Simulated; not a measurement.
# Run report: CH$_{4}$BFSi, molecular dynamics (part 2 of 2)

The same run, continued: CH$_{4}$BFSi, SMILES C[SiH]=BF; RKS revPBE-D4/cc-pVDZ. It belongs to a series of runs on one base structure; here: dynamics from the start.

Geometry of the input (Å):
```
C  0.1448  1.1238  -0.5088
Si -0.8749  -0.2149  0.4658
B  0.0560  -1.8964  0.2370
F  0.2194  -3.1664  -0.0165
H  -0.4359  2.0692  -0.4878
H  0.2628  0.8268  -1.5698
H  1.1415  1.3091  -0.0658
H  -0.5137  -0.0512  1.9459
```

Output, continued
```
md step   106: t =   106.00 fs  T =   353.5 K  F+E_penalty+E_count = -12369.32407496 eV  E_kin = 0.274160 eV  conserved = -12369.04991537 eV  (29 SCF iters, 5 dispersion substeps)
md step   107: t =   107.00 fs  T =   462.6 K  F+E_penalty+E_count = -12369.41414048 eV  E_kin = 0.358760 eV  conserved = -12369.05538008 eV  (29 SCF iters, 5 dispersion substeps)
md step   108: t =   108.00 fs  T =   530.2 K  F+E_penalty+E_count = -12369.47090167 eV  E_kin = 0.411174 eV  conserved = -12369.05972807 eV  (29 SCF iters, 5 dispersion substeps)
md step   109: t =   109.00 fs  T =   486.6 K  F+E_penalty+E_count = -12369.43470647 eV  E_kin = 0.377396 eV  conserved = -12369.05731055 eV  (29 SCF iters, 5 dispersion substeps)
md step   110: t =   110.00 fs  T =   387.0 K  F+E_penalty+E_count = -12369.34917477 eV  E_kin = 0.300135 eV  conserved = -12369.04903980 eV  (29 SCF iters, 5 dispersion substeps)
md step   111: t =   111.00 fs  T =   368.1 K  F+E_penalty+E_count = -12369.33318758 eV  E_kin = 0.285510 eV  conserved = -12369.04767803 eV  (29 SCF iters, 5 dispersion substeps)
md step   112: t =   112.00 fs  T =   451.8 K  F+E_penalty+E_count = -12369.40570950 eV  E_kin = 0.350396 eV  conserved = -12369.05531389 eV  (29 SCF iters, 5 dispersion substeps)
md step   113: t =   113.00 fs  T =   516.0 K  F+E_penalty+E_count = -12369.45917788 eV  E_kin = 0.400176 eV  conserved = -12369.05900140 eV  (29 SCF iters, 5 dispersion substeps)
md step   114: t =   114.00 fs  T =   482.9 K  F+E_penalty+E_count = -12369.43091040 eV  E_kin = 0.374549 eV  conserved = -12369.05636162 eV  (29 SCF iters, 5 dispersion substeps)
md step   115: t =   115.00 fs  T =   390.4 K  F+E_penalty+E_count = -12369.35441516 eV  E_kin = 0.302791 eV  conserved = -12369.05162387 eV  (30 SCF iters, 5 dispersion substeps)
md step   116: t =   116.00 fs  T =   324.7 K  F+E_penalty+E_count = -12369.30060927 eV  E_kin = 0.251845 eV  conserved = -12369.04876473 eV  (29 SCF iters, 5 dispersion substeps)
md step   117: t =   117.00 fs  T =   335.9 K  F+E_penalty+E_count = -12369.31143637 eV  E_kin = 0.260525 eV  conserved = -12369.05091103 eV  (30 SCF iters, 5 dispersion substeps)
md step   118: t =   118.00 fs  T =   384.6 K  F+E_penalty+E_count = -12369.35467672 eV  E_kin = 0.298291 eV  conserved = -12369.05638522 eV  (30 SCF iters, 5 dispersion substeps)
md step   119: t =   119.00 fs  T =   375.3 K  F+E_penalty+E_count = -12369.35048780 eV  E_kin = 0.291054 eV  conserved = -12369.05943419 eV  (29 SCF iters, 5 dispersion substeps)
md step   120: t =   120.00 fs  T =   264.7 K  F+E_penalty+E_count = -12369.26014981 eV  E_kin = 0.205322 eV  conserved = -12369.05482801 eV  (31 SCF iters, 5 dispersion substeps)
md step   121: t =   121.00 fs  T =   145.1 K  F+E_penalty+E_count = -12369.15896132 eV  E_kin = 0.112570 eV  conserved = -12369.04639127 eV  (31 SCF iters, 5 dispersion substeps)
md step   122: t =   122.00 fs  T =   151.7 K  F+E_penalty+E_count = -12369.16578105 eV  E_kin = 0.117674 eV  conserved = -12369.04810672 eV  (30 SCF iters, 5 dispersion substeps)
md step   123: t =   123.00 fs  T =   258.9 K  F+E_penalty+E_count = -12369.25749163 eV  E_kin = 0.200824 eV  conserved = -12369.05666772 eV  (31 SCF iters, 5 dispersion substeps)
md step   124: t =   124.00 fs  T =   325.0 K  F+E_penalty+E_count = -12369.31079251 eV  E_kin = 0.252048 eV  conserved = -12369.05874438 eV  (29 SCF iters, 5 dispersion substeps)
md step   125: t =   125.00 fs  T =   298.5 K  F+E_penalty+E_count = -12369.28592052 eV  E_kin = 0.231537 eV  conserved = -12369.05438309 eV  (29 SCF iters, 5 dispersion substeps)
md step   126: t =   126.00 fs  T =   248.4 K  F+E_penalty+E_count = -12369.24236485 eV  E_kin = 0.192672 eV  conserved = -12369.04969243 eV  (31 SCF iters, 5 dispersion substeps)
md step   127: t =   127.00 fs  T =   257.4 K  F+E_penalty+E_count = -12369.24897835 eV  E_kin = 0.199594 eV  conserved = -12369.04938430 eV  (30 SCF iters, 5 dispersion substeps)
md step   128: t =   128.00 fs  T =   333.3 K  F+E_penalty+E_count = -12369.31160011 eV  E_kin = 0.258515 eV  conserved = -12369.05308494 eV  (30 SCF iters, 5 dispersion substeps)
md step   129: t =   129.00 fs  T =   410.8 K  F+E_penalty+E_count = -12369.37578210 eV  E_kin = 0.318568 eV  conserved = -12369.05721370 eV  (29 SCF iters, 5 dispersion substeps)
md step   130: t =   130.00 fs  T =   414.9 K  F+E_penalty+E_count = -12369.38025451 eV  E_kin = 0.321801 eV  conserved = -12369.05845376 eV  (30 SCF iters, 5 dispersion substeps)
md step   131: t =   131.00 fs  T =   335.7 K  F+E_penalty+E_count = -12369.31383019 eV  E_kin = 0.260373 eV  conserved = -12369.05345716 eV  (30 SCF iters, 5 dispersion substeps)
md step   132: t =   132.00 fs  T =   271.7 K  F+E_penalty+E_count = -12369.25736978 eV  E_kin = 0.210716 eV  conserved = -12369.04665365 eV  (31 SCF iters, 5 dispersion substeps)
md step   133: t =   133.00 fs  T =   327.9 K  F+E_penalty+E_count = -12369.30476155 eV  E_kin = 0.254317 eV  conserved = -12369.05044431 eV  (30 SCF iters, 5 dispersion substeps)
md step   134: t =   134.00 fs  T =   443.6 K  F+E_penalty+E_count = -12369.40290643 eV  E_kin = 0.344035 eV  conserved = -12369.05887158 eV  (30 SCF iters, 5 dispersion substeps)
md step   135: t =   135.00 fs  T =   476.6 K  F+E_penalty+E_count = -12369.42923085 eV  E_kin = 0.369663 eV  conserved = -12369.05956798 eV  (29 SCF iters, 5 dispersion substeps)
md step   136: t =   136.00 fs  T =   401.7 K  F+E_penalty+E_count = -12369.36551354 eV  E_kin = 0.311540 eV  conserved = -12369.05397364 eV  (30 SCF iters, 5 dispersion substeps)
md step   137: t =   137.00 fs  T =   312.5 K  F+E_penalty+E_count = -12369.29131701 eV  E_kin = 0.242354 eV  conserved = -12369.04896252 eV  (30 SCF iters, 5 dispersion substeps)
md step   138: t =   138.00 fs  T =   299.2 K  F+E_penalty+E_count = -12369.28120938 eV  E_kin = 0.232012 eV  conserved = -12369.04919767 eV  (30 SCF iters, 5 dispersion substeps)
md step   139: t =   139.00 fs  T =   361.2 K  F+E_penalty+E_count = -12369.33341051 eV  E_kin = 0.280169 eV  conserved = -12369.05324172 eV  (30 SCF iters, 5 dispersion substeps)
md step   140: t =   140.00 fs  T =   424.9 K  F+E_penalty+E_count = -12369.38693271 eV  E_kin = 0.329559 eV  conserved = -12369.05737405 eV  (29 SCF iters, 5 dispersion substeps)
md step   141: t =   141.00 fs  T =   413.8 K  F+E_penalty+E_count = -12369.37938578 eV  E_kin = 0.320961 eV  conserved = -12369.05842518 eV  (30 SCF iters, 5 dispersion substeps)
md step   142: t =   142.00 fs  T =   321.2 K  F+E_penalty+E_count = -12369.30222997 eV  E_kin = 0.249105 eV  conserved = -12369.05312503 eV  (30 SCF iters, 5 dispersion substeps)
md step   143: t =   143.00 fs  T =   247.4 K  F+E_penalty+E_count = -12369.23884397 eV  E_kin = 0.191886 eV  conserved = -12369.04695778 eV  (31 SCF iters, 5 dispersion substeps)
md step   144: t =   144.00 fs  T =   286.3 K  F+E_penalty+E_count = -12369.27343960 eV  E_kin = 0.222026 eV  conserved = -12369.05141404 eV  (30 SCF iters, 5 dispersion substeps)
md step   145: t =   145.00 fs  T =   367.1 K  F+E_penalty+E_count = -12369.34396055 eV  E_kin = 0.284691 eV  conserved = -12369.05926988 eV  (31 SCF iters, 5 dispersion substeps)
md step   146: t =   146.00 fs  T =   358.3 K  F+E_penalty+E_count = -12369.33667302 eV  E_kin = 0.277896 eV  conserved = -12369.05877728 eV  (31 SCF iters, 5 dispersion substeps)
md step   147: t =   147.00 fs  T =   259.4 K  F+E_penalty+E_count = -12369.25320783 eV  E_kin = 0.201195 eV  conserved = -12369.05201239 eV  (31 SCF iters, 5 dispersion substeps)
md step   148: t =   148.00 fs  T =   182.9 K  F+E_penalty+E_count = -12369.18969479 eV  E_kin = 0.141834 eV  conserved = -12369.04786052 eV  (30 SCF iters, 5 dispersion substeps)
md step   149: t =   149.00 fs  T =   204.4 K  F+E_penalty+E_count = -12369.20838641 eV  E_kin = 0.158507 eV  conserved = -12369.04987921 eV  (30 SCF iters, 5 dispersion substeps)
these checks for a lower state are left out or cut short: starts, cluster_reference, orbital_swaps, neighbouring_geometries, increment
940 factors; their error is unknown
mean field -12368.83684424 eV, -454.5463701270 hartree, gradient 1.6e-5 eV, S^2 0.000000; 0 other end points of the search recorded, 0 dependent functions left out
the calculation of the forces begins
reference -12368.83688640 eV, -454.5463716765 hartree; 19, 19 occupied and 61, 61 virtual orbitals, 940 factors
940 factors; their error is unknown
mean field evaluation 1216: about -12365.6994 eV, gradient 2.7e1 eV
mean field -12368.83684424 eV, -454.5463701270 hartree, gradient 1.6e-5 eV, S^2 0.000000; 1 other end points of the search recorded, 0 dependent functions left out
the calculation of the forces begins
reference -12368.83688640 eV, -454.5463716765 hartree; 19, 19 occupied and 61, 61 virtual orbitals, 940 factors
md step   150: t =   150.00 fs  T =   294.1 K  F+E_penalty+E_count = -12369.28201940 eV  E_kin = 0.228095 eV  conserved = -12369.05392402 eV  (30 SCF iters, 5 dispersion substeps)
```

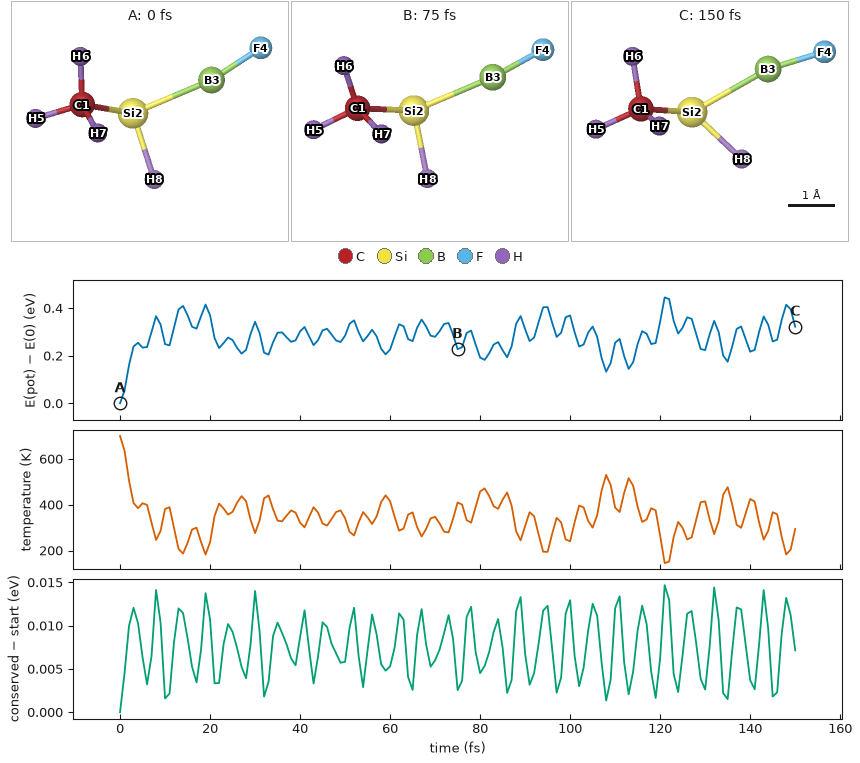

Figure 1. Frames of the molecular dynamics (ball-and-stick, seen at a tilt) above the curves, on which the letters mark them. The trajectory kept here has 151 frames over 150 fs. The temperature starts at 700 K, ranges from 145 to 700 K and averages 345 K over the second half. The potential energy ends 0.322 eV above its first value. The conserved quantity stays within 0.015 eV. After an unweighted best fit of the last frame on the first, the root-mean-square displacement is 0.27 Å, and H8 has moved furthest (0.55 Å).

```
Total energy: -12369.28206157 eV, -454.5627315622 hartree
Atom 0 at     0.191901     1.201218    -0.432676 Å, force    -1.219437    -0.227506    -1.349511 eV/Å
Atom 1 at    -0.884927    -0.195173     0.429800 Å, force    -0.324471    -0.550914    -1.298430 eV/Å
Atom 2 at    -0.027869    -1.924221     0.016837 Å, force    -0.108116     0.493998     0.503913 eV/Å
Atom 3 at     0.250403    -3.198597     0.119629 Å, force    -0.155541     0.091182    -0.259409 eV/Å
Atom 4 at    -0.397103     2.161446    -0.273167 Å, force     0.806058    -0.588241    -0.063457 eV/Å
Atom 5 at     0.048037     0.923757    -1.564478 Å, force     0.328856     0.503816     1.558813 eV/Å
Atom 6 at     1.266169     1.260186    -0.199845 Å, force     0.041865     0.196771     0.123038 eV/Å
Atom 7 at    -0.430085    -0.757452     1.751118 Å, force     0.630787     0.080894     0.785044 eV/Å
Dipole moment:     0.256150    -0.039810    -0.131851 e Å
```

Trajectory as extended XYZ (Å, eV, eV/Å), 12 of the 151 frames kept, from step=0 to step=150
```
8
Properties=species:S:1:pos:R:3:forces:R:3 step=0 time_fs=0.0 energy=-12369.60397 temperature=700.0
C     0.1448    1.1238   -0.5088   -0.0031   0.0050  -0.0085
Si   -0.8749   -0.2149    0.4658    0.0016   0.0092  -0.0172
B     0.0560   -1.8964    0.2370   -0.0045  -0.0054   0.0129
F     0.2194   -3.1664   -0.0165    0.0022   0.0084   0.0015
H    -0.4359    2.0692   -0.4878    0.0031  -0.0067   0.0060
H     0.2628    0.8268   -1.5698   -0.0010   0.0033   0.0027
H     1.1415    1.3091   -0.0658   -0.0020  -0.0026  -0.0020
H    -0.5137   -0.0512    1.9459    0.0036  -0.0112   0.0045
8
Properties=species:S:1:pos:R:3:forces:R:3 step=14 time_fs=14.0 energy=-12369.19440 temperature=186.7
C     0.1144    1.1383   -0.4982    1.6829   1.0211   1.6564
Si   -0.8204   -0.2443    0.4648   -0.3461   0.7250  -1.3582
B    -0.0003   -1.8902    0.1679    0.4521  -0.2389   0.9509
F     0.2111   -3.1615    0.0140   -0.0392  -0.4512  -0.4473
H    -0.5198    2.0481   -0.3165    0.2884  -0.2378  -0.4598
H     0.2419    0.9156   -1.5495   -0.1217   0.0259  -0.8756
H     1.2035    1.4140   -0.0740   -2.0241  -0.6634  -0.6050
H    -0.8677    0.2639    1.8309    0.1077  -0.1806   1.1385
8
Properties=species:S:1:pos:R:3:forces:R:3 step=27 time_fs=27.0 energy=-12369.39517 temperature=437.5
C     0.0833    1.1771   -0.4891    0.9535   0.8456  -0.3407
Si   -0.7962   -0.2215    0.4421   -0.8207  -0.4585  -0.7973
B     0.0144   -1.9148    0.2288    0.1771   0.0045   0.1998
F     0.1994   -3.1911    0.0091   -0.0373  -0.0781  -0.1111
H    -0.4952    2.1420   -0.4323    0.2687  -0.4359   0.3943
H     0.1399    1.0142   -1.6120    0.2186  -0.2864   0.8904
H     1.1204    1.3020   -0.0157   -0.9511   0.2016  -0.7820
H    -0.9470   -0.0921    1.9119    0.1912   0.2071   0.5465
8
Properties=species:S:1:pos:R:3:forces:R:3 step=41 time_fs=41.0 energy=-12369.28285 temperature=301.1
C     0.0967    1.2584   -0.4722   -1.7421  -1.5851  -1.2965
Si   -0.8200   -0.2124    0.4074   -0.0395  -0.5391   0.7103
B     0.0686   -1.9520    0.3203    0.0496   0.1127  -0.7480
F     0.1813   -3.2251   -0.0034   -0.0596   0.3685   0.3600
H    -0.5035    2.1721   -0.3222   -0.2998  -0.0203  -0.4522
H     0.1370    0.8415   -1.5391   -0.3455   0.9816   0.7224
H     1.0807    1.4877   -0.2220    2.4671   0.3348   0.9666
H    -0.6347   -0.3184    1.9571   -0.0302   0.3468  -0.2625
8
Properties=species:S:1:pos:R:3:forces:R:3 step=55 time_fs=55.0 energy=-12369.32096 temperature=344.4
C     0.1265    1.2728   -0.4715    0.1818  -0.4457   1.4013
Si   -0.8492   -0.2344    0.4010    1.0488   0.4876   0.8105
B     0.1275   -1.9607    0.3003   -0.2191   0.4060  -0.4465
F     0.1594   -3.2340    0.0130    0.0959  -0.0014   0.1999
H    -0.5899    2.0848   -0.3370   -0.2979   0.7299   0.6860
H     0.0927    1.2190   -1.5317    0.4576  -0.5766  -1.7856
H     1.1470    1.5657   -0.0793   -0.7902  -0.3373  -0.2382
H    -0.3297    0.0161    1.8978   -0.4769  -0.2625  -0.6273
8
Properties=species:S:1:pos:R:3:forces:R:3 step=68 time_fs=68.0 energy=-12369.28108 temperature=293.8
C     0.0753    1.2557   -0.4913    1.6334  -0.6077   3.2588
Si   -0.8327   -0.2397    0.4061    0.2137   0.3144   0.0356
B     0.1505   -1.9260    0.2108   -0.2060  -0.1965   0.1329
F     0.1468   -3.2325    0.0461    0.0980   0.3887  -0.0145
H    -0.4839    2.1225   -0.1101   -0.1997   0.3997  -0.3937
H     0.3328    1.2703   -1.5236   -0.0742  -0.0322  -1.4597
H     1.0744    1.2812    0.1331   -1.3195   0.1353  -1.1247
H    -0.4629    0.1651    1.8780   -0.1457  -0.4017  -0.4347
8
Properties=species:S:1:pos:R:3:forces:R:3 step=82 time_fs=82.0 energy=-12369.39427 temperature=438.6
C     0.0703    1.2180   -0.4128    0.2606   0.9336  -2.1678
Si   -0.8113   -0.2379    0.3932   -0.6734  -0.2646   0.0165
B     0.1375   -1.8977    0.1330   -0.1603  -0.0736   0.4069
F     0.1432   -3.2059    0.0798    0.1210   0.0163  -0.2085
H    -0.4163    2.2432   -0.2927    0.1288  -1.0242   0.0334
H     0.1014    1.0077   -1.5807    0.1077   0.4346   1.8933
H     1.1040    1.3069   -0.0244    0.0575   0.0507  -0.1786
H    -0.6570   -0.1261    1.8985    0.1581  -0.0728   0.2048
8
Properties=species:S:1:pos:R:3:forces:R:3 step=95 time_fs=95.0 energy=-12369.19935 temperature=194.2
C     0.1347    1.2288   -0.4020   -3.1368  -0.7242  -2.2777
Si   -0.8224   -0.2460    0.3919   -0.1380   0.1912  -0.7079
B     0.1018   -1.8856    0.1206   -0.1394  -0.0289   0.1870
F     0.1509   -3.1804    0.0940    0.2210  -0.5226  -0.1780
H    -0.6091    2.0787   -0.2751    0.9480  -0.2552  -0.1316
H    -0.0161    0.8830   -1.5309    0.4005   0.8346   1.6448
H     1.1537    1.4805   -0.2649    1.5360   0.3853   0.6109
H    -0.6175   -0.5247    1.8450    0.3087   0.1198   0.8525
8
Properties=species:S:1:pos:R:3:forces:R:3 step=109 time_fs=109.0 energy=-12369.43471 temperature=486.6
C     0.1258    1.2364   -0.4559    1.1957  -0.1592   2.1307
Si   -0.8454   -0.2478    0.3969   -0.2035   0.5732  -0.0835
B     0.0481   -1.8915    0.1375    0.1285  -0.4541  -0.3224
F     0.1777   -3.1909    0.0946    0.0955  -0.0343   0.0800
H    -0.3726    2.1691   -0.2155   -0.8551   0.6081   0.0292
H     0.1881    1.1369   -1.5213    0.1232  -0.2506  -1.1680
H     1.1449    1.4267    0.0135   -0.5282  -0.5613  -0.5746
H    -0.2317   -0.5926    1.8076    0.0439   0.2781  -0.0913
8
Properties=species:S:1:pos:R:3:forces:R:3 step=123 time_fs=123.0 energy=-12369.25749 temperature=258.9
C     0.1371    1.2521   -0.4395    0.7446  -1.2842   0.9406
Si   -0.8788   -0.2209    0.4011    0.5668   0.1139   0.6393
B     0.0078   -1.9332    0.1071    0.0725   0.4562  -0.2922
F     0.2148   -3.2199    0.1011   -0.0504  -0.0308   0.1323
H    -0.3836    2.1909   -0.2528   -0.0121   0.4810   0.4413
H     0.3317    1.1751   -1.4898    0.0023  -0.2365  -1.3368
H     1.1190    1.0842    0.0878   -0.5540   0.9112  -0.3050
H     0.1894   -0.2536    1.6320   -0.7696  -0.4108  -0.2195
8
Properties=species:S:1:pos:R:3:forces:R:3 step=136 time_fs=136.0 energy=-12369.36551 temperature=401.7
C     0.1779    1.1990   -0.4313   -1.4187   0.9498  -1.4995
Si   -0.8958   -0.1878    0.4161    0.6944  -0.6621   0.2280
B    -0.0147   -1.9417    0.0357    0.1511  -0.0343   0.4082
F     0.2430   -3.2350    0.1166   -0.2998   0.7672  -0.1649
H    -0.3732    2.1585   -0.1653    0.0063  -0.5994  -0.4652
H     0.1994    1.1228   -1.5901   -0.0497   0.1017   1.4937
H     1.1558    1.4379   -0.0509    1.2165  -0.4431   0.3473
H    -0.0271   -0.4359    1.7400   -0.3001  -0.0798  -0.3477
8
Properties=species:S:1:pos:R:3:forces:R:3 step=150 time_fs=150.0 energy=-12369.28202 temperature=294.1
C     0.1919    1.2012   -0.4327   -1.2194  -0.2275  -1.3495
Si   -0.8849   -0.1952    0.4298   -0.3245  -0.5509  -1.2984
B    -0.0279   -1.9242    0.0168   -0.1081   0.4940   0.5039
F     0.2504   -3.1986    0.1196   -0.1555   0.0912  -0.2594
H    -0.3971    2.1614   -0.2732    0.8061  -0.5882  -0.0635
H     0.0480    0.9238   -1.5645    0.3289   0.5038   1.5588
H     1.2662    1.2602   -0.1998    0.0419   0.1968   0.1230
H    -0.4301   -0.7575    1.7511    0.6308   0.0809   0.7850
```

Results in brief

- outcome: finished
- mean temperature over the second half: 345 K
- trajectory: 150 steps, 150 fs
- ensemble: nve
- temperature in the input: 700.0 K
- time step: 1.0 fs
- potential energy (last step): −12369.2821 eV
- mean-field energy (last step): −12368.8369 eV
- largest force (length of the vector) (last step): 1.833 eV/Å
- wall time: 5.1 min
- peak memory: 0.11 GiB

Remarks

So short a trajectory is not equilibrated.

Hardware: one thread of Arm Neoverse V1. The host was shared, and the program was a development build.
